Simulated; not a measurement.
# Scatterers in a linear Na chain

Aim: how strongly do single defects scatter electrons in this chain?

Program: an electronic-structure code. Level of theory: DFT PBE, plane waves, PAW; relaxation of a chain's period, in the first sound run; inputs show where later runs differ. Results are calculated unless marked as measured.

**1. Starting point**

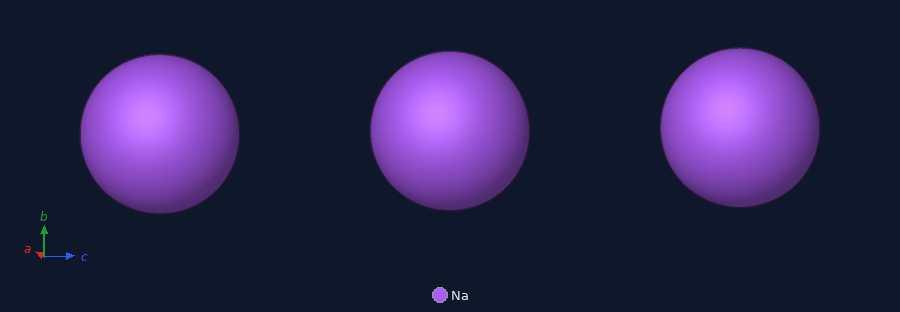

The cell as given, from the side, with the c axis across the page (sodium purple). 1×1×2 cells are drawn. Some periodic images of atoms are drawn too.

The cell holds 1 atom: 1 Na. Its edges and angles: a = 7.500 Å, b = 7.500 Å, c = 3.088 Å, α = 90.0°, β = 90.0°, γ = 90.0°. Vacuum lies along a and b. The structure's axis is c.

**2. Relaxation of atoms and period**

Band widths follow the bond lengths, so the chain is relaxed first. The atoms and the third cell vector are free; the box across stays fixed as vacuum. Moments are seeded so that a magnetic state can form if it lies lower. A Fermi-Dirac smearing is set since the result may be a metal. The pressure printed is a third of the stress's trace over the whole box, vacuum included; only the stress along the axis is relaxed.

input.yaml reads:

```yaml
crystal:
  lattice:
    - [7.5, 0.0, 0.0]
    - [0.0, 7.5, 0.0]
    - [0.0, 0.0, 3.0876]
  atoms:
    - { symbol: Na, position: [0.5, 0.5, 0.0], spin: 0.5 }
magnetization:
  spin_polarized: true
kpoints:
  mp_grid: { grid: [1, 1, 26] }
scf:
  occupations: { method: fermi_dirac, width: 0.05 }
hamiltonian:
  xc: pbe
relax:
  cell: { fix: [a, b, alpha, beta, gamma] }
  max_steps: 60
```

The run is started by

```
> dft run input.yaml --threads 4 --pin off --max-ram 8192MiB --backend cpu --events-out ev --progress --plain --runs-dir out
```

Numbers of over 12 decimals in the logs are rounded to 6 here.

Log:

```text
Engine: dft, x86_64-unknown-linux-gnu
Pseudopotentials: kind: paw
Pseudopotential: Na, paw, valence charge 9, recommended cutoff 420 eV (normal), Na.paw
Functional definition: PBE
  parameter kappa = 0.804
  parameter beta = 0.066725
  exchange = pbe_x(kappa = kappa, mu = beta*pi^2/3)
  correlation = pbe_c(beta = beta)
Crystal: 1 atoms, lattice volume = 173.678 Å³
Basis set: ecut = 420 eV, 3395 PW (Γ), exchange–correlation on 108×108×48 points (8 copies of the dense FFT grid, shifted against one another)
Bands: 9, of which v1, the nominal top of the filled ones, is band 5 counted from 1 (4 counted from 0)
Symmetry: 16 space group operations
Space group: P4/mmm (ITA 123), of the structure as read, at distance tolerance 5.6e-5 Å
Magnetic group: BNS 123.339 (UNI 999), of the structure as read, at distance tolerance 5.6e-5 Å
k-points: 14 of 26
Non-local potential: Na, projectors of the file, l = 0: 3, l = 1: 2, l = 2: 1
PAW form: soft (Blöchl's): semilocal exchange-correlation on the pseudo side does not see the compensation charge
PAW one-centre angular grid: Na, 110 points (default); XC on 64 Gauss nodes
Initial density: superposition of atomic densities (neutral atoms: chi_scale 0, normalization atom)
Starting moments: Σ|m| = 0.5 μB on 1 of 1 site
Initial wavefunctions: pseudopotential atomic-orbital guess
Functional: x = pbe(κ = 0.804, μ = 0.219515), c = pbe(β = 0.066725)
iter 1 solved again at ethr=1.01e-4 eV; its pass at ethr=3.10e-3 eV (dr2=9.09e-3 eV) is discarded
SCF iter   1: F=—  HF=-1485.818323 eV  |F-HF|=—  |Δ(HF+E_count)|=         —  Δρ=1.68e-2 (↑1.68e-2 ↓1.58e-2)  dr2=9.38e-3  dr2_m=4.23e-1  M=0.015 μB ∫|m|=0.032 μB  β_m=0.30  ethr=1.01e-4  ⟨swp⟩=1.1  Hψ=2021  notcnv=0
preconditioner: auto → none  [insulator: Δε(μ)=0.205 eV  Ē_g=4.126 eV  σ=0.050 eV  W_gap=0.77  n_scr=8 (ndim 8)  ℏωp=2.8 eV  f_vac=0.529  D(μ)=0.36/eV (n_scr^D=0)  ε∞_Penn≈1.5]
SCF iter   2: F=—  HF=-1485.868448 eV  |F-HF|=—  |Δ(HF+E_count)|=   5.01e-2  Δρ=1.18e-2 (↑1.18e-2 ↓1.14e-2)  dr2=4.63e-3  dr2_m=2.14e-1  M=0.011 μB ∫|m|=0.023 μB  β_m=0.30  ethr=1.01e-4  ⟨swp⟩=2.5  Hψ=379  notcnv=0
SCF iter   3: F=—  HF=-1485.895739 eV  |F-HF|=—  |Δ(HF+E_count)|=   2.73e-2  Δρ=8.40e-3 (↑8.12e-3 ↓8.40e-3)  dr2=1.22e-4  dr2_m=1.09e-1  M=0.007 μB ∫|m|=0.017 μB  β_m=0.30  ethr=5.15e-5  ⟨swp⟩=2.0  Hψ=433  notcnv=0
SCF iter   4: F=—  HF=-1485.907958 eV  |F-HF|=—  |Δ(HF+E_count)|=   1.22e-2  Δρ=5.91e-3 (↑5.87e-3 ↓5.91e-3)  dr2=7.17e-6  dr2_m=5.52e-2  M=0.005 μB ∫|m|=0.012 μB  β_m=0.30  ethr=1.36e-6  ⟨swp⟩=2.0  Hψ=366  notcnv=0
SCF iter   5: F=—  HF=-1485.914122 eV  |F-HF|=—  |Δ(HF+E_count)|=   6.16e-3  Δρ=4.20e-3 (↑4.20e-3 ↓4.19e-3)  dr2=1.98e-6  dr2_m=2.80e-2  M=0.004 μB ∫|m|=0.009 μB  β_m=0.30  ethr=7.96e-8  ⟨swp⟩=2.0  Hψ=381  notcnv=0
SCF iter   6: F=—  HF=-1485.917242 eV  |F-HF|=—  |Δ(HF+E_count)|=   3.12e-3  Δρ=2.99e-3 (↑2.99e-3 ↓2.99e-3)  dr2=1.75e-8  dr2_m=1.43e-2  M=0.003 μB ∫|m|=0.007 μB  β_m=0.30  ethr=2.20e-8  ⟨swp⟩=2.2  Hψ=386  notcnv=0
Mixer restart at iter 6: flushing history
spin-set hold released at iteration 6 (site moments contracting): the magnetisation degrees of freedom join the quasi-Newton model from the next iteration; the mixer history was flushed
SCF iter   7: F=—  HF=-1485.918821 eV  |F-HF|=—  |Δ(HF+E_count)|=   1.58e-3  Δρ=2.14e-3 (↑2.14e-3 ↓2.14e-3)  dr2=7.89e-9  dr2_m=7.26e-3  M=0.002 μB ∫|m|=0.005 μB  β_m=0.65  ethr=1.94e-10  ⟨swp⟩=3.0  Hψ=507  notcnv=0
SCF iter   8: F=—  HF=-1485.920456 eV  |F-HF|=—  |Δ(HF+E_count)|=   1.63e-3  Δρ=2.37e-5 (↑2.37e-5 ↓2.34e-5)  dr2=2.85e-9  dr2_m=8.82e-7  M=0.000 μB ∫|m|=0.000 μB  β_m=0.82  ethr=8.76e-11  ⟨swp⟩=4.7  Hψ=636  notcnv=0
SCF iter   9: F=—  HF=-1485.920457 eV  |F-HF|=—  |Δ(HF+E_count)|=   9.64e-7  Δρ=5.74e-6 (↑5.31e-6 ↓5.74e-6)  dr2=6.69e-10  dr2_m=4.84e-8  M=0.000 μB ∫|m|=0.000 μB  β_m=0.91  ethr=3.16e-11  ⟨swp⟩=3.6  Hψ=637  notcnv=0
SCF iter  10: F=—  HF=-1485.920457 eV  |F-HF|=—  |Δ(HF+E_count)|=   1.40e-7  Δρ=7.43e-7 (↑7.43e-7 ↓6.23e-7)  dr2=1.14e-9  dr2_m=1.64e-10  M=0.000 μB ∫|m|=0.000 μB  β_m=0.77  ethr=7.43e-12  ⟨swp⟩=3.5  Hψ=631  notcnv=0
SCF iter  11: F=—  HF=-1485.920457 eV  |F-HF|=—  |Δ(HF+E_count)|=  4.57e-10  Δρ=2.40e-7 (↑2.31e-7 ↓2.40e-7)  dr2=3.94e-12  dr2_m=8.67e-11  M=0.000 μB ∫|m|=0.000 μB  β_m=0.88  ethr=7.43e-12  ⟨swp⟩=3.0  Hψ=591  notcnv=0
SCF iter  12: F=-1485.920457 eV  HF=-1485.920457 eV  |F-HF|=2.25e-11  |Δ(HF+E_count)|=   1.73e-9  Δρ=2.15e-8 (↑2.06e-8 ↓2.15e-8)  dr2=9.14e-15  dr2_m=7.00e-13  M=0.000 μB ∫|m|=0.000 μB  ethr=1.00e-12  ⟨swp⟩=2.5  Hψ=506  notcnv=0
WARN: the starting moments were not kept: the SCF closed with an absolute magnetisation of 1.1e-6 μB, where they sum to 0.5 μB in size (1 site). That is at most 0.1 of that sum. Measured as dr2_m measures the in/out step, that magnetisation stands 1.2e-13 eV from none, at or under the dr2_threshold of 1.0e-7 eV: it is no larger than a step whose dr2_m would equal this threshold. The system may hold no moment; this SC [...]
SCF 1 converged in 12 iterations: F = -1485.920457 eV  dr2 = 9.14e-15
  greatest PAW one-centre occupation: 0.999 electrons in one spin orbital (limit 2), on the Na atom at site 0 (counted from 0), in its partial waves of l = 0
relax step   1: F+E_penalty+E_count = -1485.92045711 eV  Δ(F+E_penalty+E_count) = +0.000e0 eV  max|allowed force component| = 0.000e0 eV/Å  Δτ_max = 0.0000 Å  P = -0.059 GPa  Ω = 173.678 Å³  fix = [a, b, alpha, beta, gamma]  reactions: a -0.377, b -0.377 GPa  (12 SCF iters, dr2 threshold 1.00e-7 eV, accepted)
Crystal: 1 atoms, lattice volume = 175.344 Å³
Basis set: ecut = 420 eV, 3435 PW (Γ), exchange–correlation on 108×108×48 points (8 copies of the dense FFT grid, shifted against one another)
Initial density: handed on by an earlier stage of this run
Starting moments: Σ|m| = 0.5 μB on 1 of 1 site; this step starts from the density that it was given
Initial wavefunctions: those handed on with the density
iter 1 solved again at ethr=8.76e-8 eV; its pass at ethr=3.10e-3 eV (dr2=7.88e-6 eV) is discarded
SCF iter   1: F=—  HF=-1485.926026 eV  |F-HF|=—  |Δ(HF+E_count)|=         —  Δρ=1.51e-4 (↑1.51e-4 ↓1.38e-4)  dr2=5.59e-6  dr2_m=3.31e-5  M=-0.000 μB ∫|m|=0.001 μB  β_m=0.30  ethr=8.76e-8  ⟨swp⟩=3.2  Hψ=2247  notcnv=0
preconditioner: auto → none  [insulator: Δε(μ)=0.297 eV  Ē_g=4.081 eV  σ=0.050 eV  W_gap=0.90  n_scr=8 (ndim 8)  ℏωp=2.8 eV  f_vac=0.553  D(μ)=0.28/eV (n_scr^D=0)  ε∞_Penn≈1.5]
[...]
iter 1 solved again at ethr=2.17e-6 eV; its pass at ethr=3.10e-3 eV (dr2=1.95e-4 eV) is discarded
SCF iter   1: F=—  HF=-1485.938640 eV  |F-HF|=—  |Δ(HF+E_count)|=         —  Δρ=1.16e-4 (↑1.16e-4 ↓1.16e-4)  dr2=1.82e-4  dr2_m=1.12e-12  M=-0.000 μB ∫|m|=0.000 μB  β_m=0.30  ethr=2.17e-6  ⟨swp⟩=2.2  Hψ=2230  notcnv=0
preconditioner: auto → none  [insulator: Δε(μ)=0.256 eV  Ē_g=3.830 eV  σ=0.050 eV  W_gap=0.86  n_scr=8 (ndim 8)  ℏωp=2.7 eV  f_vac=0.540  D(μ)=0.41/eV (n_scr^D=0)  ε∞_Penn≈1.5]
SCF iter   2: F=—  HF=-1485.939566 eV  |F-HF|=—  |Δ(HF+E_count)|=   9.26e-4  Δρ=7.61e-5 (↑7.61e-5 ↓7.61e-5)  dr2=1.10e-5  dr2_m=6.97e-13  M=-0.000 μB ∫|m|=0.000 μB  β_m=0.34  ethr=2.02e-6  ⟨swp⟩=1.9  Hψ=358  notcnv=0
SCF iter   3: F=—  HF=-1485.942371 eV  |F-HF|=—  |Δ(HF+E_count)|=   2.80e-3  Δρ=4.71e-5 (↑4.71e-5 ↓4.71e-5)  dr2=1.10e-5  dr2_m=3.78e-13  M=-0.000 μB ∫|m|=0.000 μB  β_m=0.49  ethr=1.22e-7  ⟨swp⟩=2.4  Hψ=372  notcnv=0
SCF iter   4: F=—  HF=-1485.945039 eV  |F-HF|=—  |Δ(HF+E_count)|=   2.67e-3  Δρ=2.67e-5 (↑2.67e-5 ↓2.66e-5)  dr2=1.48e-5  dr2_m=1.80e-13  M=-0.000 μB ∫|m|=0.000 μB  β_m=0.75  ethr=1.22e-7  ⟨swp⟩=2.3  Hψ=368  notcnv=0
SCF iter   5: F=—  HF=-1485.946833 eV  |F-HF|=—  |Δ(HF+E_count)|=   1.79e-3  Δρ=1.03e-5 (↑1.03e-5 ↓1.03e-5)  dr2=5.87e-6  dr2_m=6.89e-14  M=-0.000 μB ∫|m|=0.000 μB  β_m=0.87  ethr=1.22e-7  ⟨swp⟩=2.1  Hψ=364  notcnv=0
SCF iter   6: F=—  HF=-1485.947088 eV  |F-HF|=—  |Δ(HF+E_count)|=   2.54e-4  Δρ=4.50e-6 (↑4.50e-6 ↓4.49e-6)  dr2=1.44e-6  dr2_m=3.63e-15  M=-0.000 μB ∫|m|=0.000 μB  β_m=0.82  ethr=6.53e-8  ⟨swp⟩=1.9  Hψ=332  notcnv=0
SCF iter   7: F=—  HF=-1485.947092 eV  |F-HF|=—  |Δ(HF+E_count)|=   4.59e-6  Δρ=2.53e-6 (↑2.53e-6 ↓2.53e-6)  dr2=4.37e-7  dr2_m=1.56e-14  M=-0.000 μB ∫|m|=0.000 μB  β_m=0.91  ethr=1.60e-8  ⟨swp⟩=1.6  Hψ=270  notcnv=0
SCF iter   8: F=—  HF=-1485.947093 eV  |F-HF|=—  |Δ(HF+E_count)|=   7.51e-7  Δρ=9.19e-7 (↑9.19e-7 ↓9.17e-7)  dr2=4.26e-8  dr2_m=7.27e-15  M=-0.000 μB ∫|m|=0.000 μB  β_m=0.95  ethr=4.85e-9  ⟨swp⟩=1.6  Hψ=270  notcnv=0
SCF iter   9: F=—  HF=-1485.947093 eV  |F-HF|=—  |Δ(HF+E_count)|=   1.32e-7  Δρ=2.79e-7 (↑2.79e-7 ↓2.79e-7)  dr2=5.86e-9  dr2_m=1.16e-15  M=-0.000 μB ∫|m|=0.000 μB  β_m=0.98  ethr=4.73e-10  ⟨swp⟩=1.7  Hψ=272  notcnv=0
SCF iter  10: F=—  HF=-1485.947093 eV  |F-HF|=—  |Δ(HF+E_count)|=   2.85e-8  Δρ=1.68e-7 (↑1.68e-7 ↓1.68e-7)  dr2=2.04e-9  dr2_m=4.83e-17  M=-0.000 μB ∫|m|=0.000 μB  β_m=0.99  ethr=6.52e-11  ⟨swp⟩=1.6  Hψ=270  notcnv=0
SCF iter  11: F=—  HF=-1485.947093 eV  |F-HF|=—  |Δ(HF+E_count)|=   2.89e-9  Δρ=1.21e-8 (↑1.21e-8 ↓1.20e-8)  dr2=1.22e-11  dr2_m=3.99e-18  M=-0.000 μB ∫|m|=0.000 μB  β_m=0.94  ethr=2.27e-11  ⟨swp⟩=1.6  Hψ=270  notcnv=0
SCF iter  12: F=—  HF=-1485.947181 eV  |F-HF|=—  |Δ(HF+E_count)|=   8.81e-5  Δρ=3.36e-7 (↑3.36e-7 ↓3.36e-7)  dr2=3.71e-9  dr2_m=3.70e-19  M=-0.000 μB ∫|m|=0.000 μB  β_m=0.94  ethr=1.00e-12  ⟨swp⟩=6.8  Hψ=920  notcnv=0
SCF iter  13: F=—  HF=-1485.947181 eV  |F-HF|=—  |Δ(HF+E_count)|=  7.87e-10  Δρ=3.34e-7 (↑3.34e-7 ↓3.34e-7)  dr2=3.69e-9  dr2_m=1.20e-18  M=-0.000 μB ∫|m|=0.000 μB  β_m=0.60  ethr=1.00e-12  ⟨swp⟩=1.5  Hψ=266  notcnv=0
SCF iter  14: F=—  HF=-1485.947181 eV  |F-HF|=—  |Δ(HF+E_count)|=   4.55e-9  Δρ=3.28e-7 (↑3.27e-7 ↓3.28e-7)  dr2=3.57e-9  dr2_m=5.58e-18  M=-0.000 μB ∫|m|=0.000 μB  β_m=0.39  ethr=1.00e-12  ⟨swp⟩=1.6  Hψ=270  notcnv=0
SCF iter  15: F=—  HF=-1485.947181 eV  |F-HF|=—  |Δ(HF+E_count)|=   6.60e-9  Δρ=3.39e-7 (↑3.39e-7 ↓3.39e-7)  dr2=3.81e-9  dr2_m=3.13e-18  M=-0.000 μB ∫|m|=0.000 μB  β_m=0.21  ethr=1.00e-12  ⟨swp⟩=1.6  Hψ=270  notcnv=0
SCF iter  16: F=—  HF=-1485.947181 eV  |F-HF|=—  |Δ(HF+E_count)|=   6.08e-8  Δρ=2.08e-7 (↑2.08e-7 ↓2.08e-7)  dr2=1.44e-9  dr2_m=9.36e-17  M=-0.000 μB ∫|m|=0.000 μB  β_m=0.27  ethr=1.00e-12  ⟨swp⟩=2.4  Hψ=294  notcnv=0
SCF iter  17: F=—  HF=-1485.947181 eV  |F-HF|=—  |Δ(HF+E_count)|=   6.31e-9  Δρ=1.89e-7 (↑1.89e-7 ↓1.89e-7)  dr2=1.16e-9  dr2_m=8.15e-17  M=-0.000 μB ∫|m|=0.000 μB  β_m=0.37  ethr=1.00e-12  ⟨swp⟩=1.6  Hψ=270  notcnv=0
SCF iter  18: F=—  HF=-1485.947181 eV  |F-HF|=—  |Δ(HF+E_count)|=   1.94e-8  Δρ=1.13e-7 (↑1.13e-7 ↓1.13e-7)  dr2=4.19e-10  dr2_m=1.09e-16  M=-0.000 μB ∫|m|=0.000 μB  β_m=0.68  ethr=1.00e-12  ⟨swp⟩=2.0  Hψ=280  notcnv=0
SCF iter  19: F=-1485.947181 eV  HF=-1485.947181 eV  |F-HF|=1.87e-10  |Δ(HF+E_count)|=   1.11e-8  Δρ=6.65e-9 (↑6.65e-9 ↓6.63e-9)  dr2=1.97e-13  dr2_m=3.14e-17  M=0.000 μB ∫|m|=0.000 μB  ethr=1.00e-12  ⟨swp⟩=3.3  Hψ=914  notcnv=0
the starting moments were not kept: the SCF closed with an absolute magnetisation of 2.5e-9 μB, where they sum to 0.5 μB in size (1 site). That is at most 0.1 of that sum. Measured as dr2_m measures the in/out step, that magnetisation stands 8.4e-19 eV from none, at or under the dr2_threshold of 1.0e-11 eV: it is no larger than a step whose dr2_m would equal this threshold.
SCF 6 converged in 19 iterations: F = -1485.947181 eV  dr2 = 1.97e-13
relax step   6: F+E_penalty+E_count = -1485.94718147 eV  Δ(F+E_penalty+E_count) = -2.376e-4 eV  max|allowed force component| = 0.000e0 eV/Å  Δτ_max = 0.0000 Å  P = -0.236 GPa  Ω = 189.541 Å³  fix = [a, b, alpha, beta, gamma]  reactions: a -0.359, b -0.359 GPa  stress off target by 1.18e-2 GPa on what of the cell is left free  SCF on the basis re-selected at this cell (its energy is not comparable with the rows above)  (19 SCF iters)
basis re-selected at this cell: Δ(F+E_penalty+E_count) = -2.376e-4 eV, ΔP = +0.004 GPa vs the last step (what re-selecting the basis moved, of the pressure what is left beyond the Pulay correction that the steps carried, after the strain that the cell walked since its last selection, with what the two solves' SCF thresholds leave and, on support functions, any second-order correction that the steps lacked; it is no measure of the basis error at this ecutwfc). This SCF's stress stands 1.18e-2 GPa from its target on what of the cell is left free (relax.cell.stress_tol is 5.00e-2 GPa) and its largest allowed force component is 0.00e0 eV/Å (relax.f_tol is 1.00e-2 eV/Å): [rest of the remark cut]
SCF converged after 19 iterations
Magnetization: 0.0000 μB (4.5000 up, 4.5000 down)
Absolute magnetization: 0.0000 μB (∫|ρ↑−ρ↓|, with the PAW one-centre terms)
Spin contamination: 0.0000 ħ² per cell (⟨S²⟩ above its minimum at these occupations)
Per-site moments (μB) at R_I (Å): [(3.434774072676941e-10, 1.389966)]
Free energy (F): -1485.947181 eV
Harris-Foulkes:  -1485.947181 eV  (|F-HF|=1.87e-10)
Internal energy: -1485.943128 eV  (E = F + TS)
E sigma→0 (E₀):  -1485.945155 eV
Entropy (-TS):   -0.004054 eV (-4.054 meV/atom)
Fermi energy:    -2.214252 eV
--- Per-component energies (eV) ---
  E_band       = -279.715680
  E_kinetic    = 119.350082
  E_local      = -1979.769375  (includes V_loc(G=0)·N_el)
  E_nonlocal   = 115.023983
  E_hartree    = 776.922697
  E_xc         = -37.435591
  E_vxc        = -48.057184  (∫ρ·V_xc dr)
  E_paw        = -263.225140  (= ΣΔE_a)
  E_vpaw       = -40.108540  (= ΣTr[D̂ρ^β])
  E_aug_tail   = -0.000032  (compensation charges beyond the density's cutoff)
  E_ewald      = -216.809753
  E_smearing   = -0.004054  (= −TS)
  E_closure    = -0.000000  (closes the sum)
  Σ components = -1485.947181   (vs F -1485.947181, Δ=0.00e0)
--- Forces (eV/Å), atoms counted from 1 ---
  atom   1  Na    -0.00000000    -0.00000000    -0.00000000
  max |Σ_I F_I| component: 6.31e-29 eV/Å
--- Stress (GPa, compression-positive) ---
       -0.359217       0.000000      -0.000000
        0.000000      -0.359217       0.000000
       -0.000000       0.000000       0.011793
  P = ⅓ Tr σ = -0.2355 GPa (-2.355 kbar)
--- Relaxed structure (5 steps of the walk, 5 accepted, 1 SCFs on fresh bases) ---
  F+E_penalty+E_count = -1485.94718147 eV   max|allowed force component| = 0.000e0 eV/Å   (the final SCF, on the basis selected at the relaxed cell)
  cell:  # Å, volume = 189.5408 Å³
    - [7.5, 0.0, 0.0]
    - [0.0, 7.5, 0.0]
    - [0.0, 0.0, 3.369613]
  atoms:
    - { symbol: Na, position: [0.5, 0.5, 0.0] }
```

Run time: 10 s. Hardware: 4 threads of Intel Xeon Platinum 8259CL at 2.50GHz (Skylake/Cascade Lake), shared host; peak memory 0.46 GiB.

Relaxation path:

```csv
step,energy less that of the first step (eV),largest force component (eV/Å),pressure (GPa),volume (Å³)
1,0.0000,0.0000,-0.06,173.68
2,-0.0056,0.0000,-0.08,175.34
3,-0.0233,0.0000,-0.18,183.81
4,-0.0264,0.0000,-0.23,188.57
5,-0.0265,0.0000,-0.24,189.54
6*,-0.0267,0.0000,-0.24,189.54
```

Relaxation steps marked * repeat the geometry before them on a plane-wave basis chosen anew for their cell, so energy and pressure can jump there.

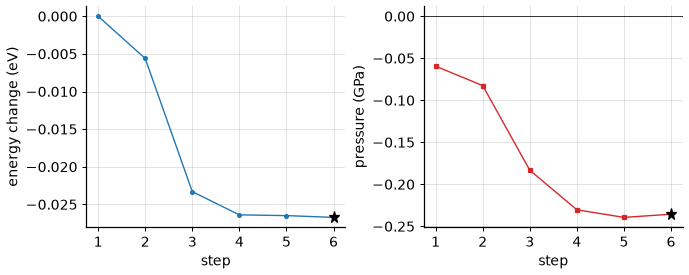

Energy and pressure along the relaxation. Stars mark steps on a basis chosen anew.

```csv
cell as run,before,after,change
c (Å),3.088,3.370,+9.1 %
```

Final coordinates:

```cif
data_structure
_symmetry_space_group_name_H-M 'P 1'
_symmetry_Int_Tables_number 1
_cell_length_a 7.5000
_cell_length_b 7.5000
_cell_length_c 3.3696
_cell_angle_alpha 90.000
_cell_angle_beta 90.000
_cell_angle_gamma 90.000
_cell_volume 189.54
loop_
_atom_site_label
_atom_site_type_symbol
_atom_site_fract_x
_atom_site_fract_y
_atom_site_fract_z
_atom_site_occupancy
Na1 Na 0.50000 0.50000 0.00000 1
```

This step gave:

| Quantity | Value |
| --- | --- |
| energy at zero smearing | -1485.9452 eV |
| cell length along the wire | 3.370 Å |

The cell's length comes to 3.370 Å with no moment.

(Part 1 of 5 ends here.)

[Logs are printed without paths, hosts, clocks, repeated set-up lines and the standing remarks that a program may print on its own settings, such as how far it seeks lower states.]

[Hosts, paths, dates, database ids (printed as entryN), source tags and the programs' standing remarks are cut or masked in the printed files.]
